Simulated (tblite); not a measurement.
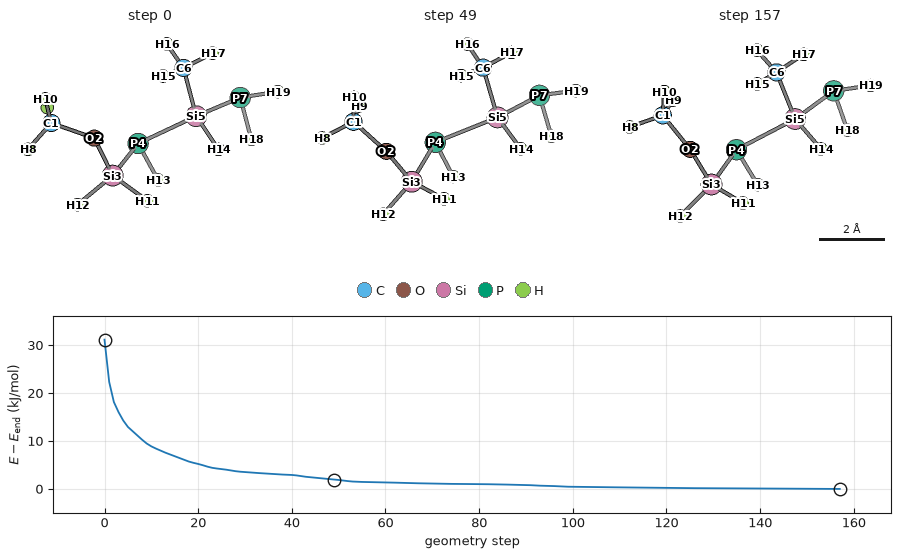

Frames of a relaxation of C₂H₁₂OP₂Si₂, marked on the history of the run. The picture is a ball-and-stick view, seen at a tilt.

All numbers below come from GFN2-xTB geometry optimisation, gas phase in tblite 0.8.0. 

**What happens along the run?**

Over 157 geometry steps the energy falls by 31.2 kJ/mol. H9 moves most after the best rigid fit: 0.83 Å. Largest moves by element: H 0.83 Å, C 0.45 Å, O 0.37 Å, P 0.29 Å, Si 0.28 Å. Some distances before and after: Si5–C6 1.836 → 1.904 Å, P7–H19 1.422 → 1.382 Å, P4–H13 1.411 → 1.379 Å, C1–O2 1.426 → 1.396 Å. Among the angles between lasting bonds that change: O2–Si3–H11 110.7° → 98.5°, C1–O2–Si3 119.2° → 127.7°, P4–Si3–H11 109.8° → 118.0°. Among other motions, groups turn about O2–Si3 by about 40°, C1–O2 by about 20°. From step 0 to 49: O2 moves most (0.48 Å), energy −29.2 kJ/mol. From step 49 to 157: H atoms move most (0.48 Å), energy −1.96 kJ/mol.

```
step  E − E(0), kJ/mol
   0              0.00
   1             -8.83
   2            -13.02
   3            -15.14
   4            -16.88
   5            -18.22
   6            -19.11
   7            -19.99
   8            -20.87
   9            -21.68
  10            -22.28
  18            -25.45
  25            -27.02
  33            -27.86
  41            -28.35
  49            -29.21
  56            -29.73
  64            -29.91
  72            -30.09
  80            -30.16
  87            -30.28
  95            -30.54
 103            -30.76
 111            -30.85
 118            -30.94
 126            -31.01
 134            -31.03
 142            -31.08
 149            -31.13
 157            -31.17
```

Run time: the GFN2-xTB geometry optimisation behind this (19 atoms in its input) needed 2.8 s of wall time on one thread of Arm Neoverse N1, with a peak memory of 0.18 GiB. The host was shared with other jobs.
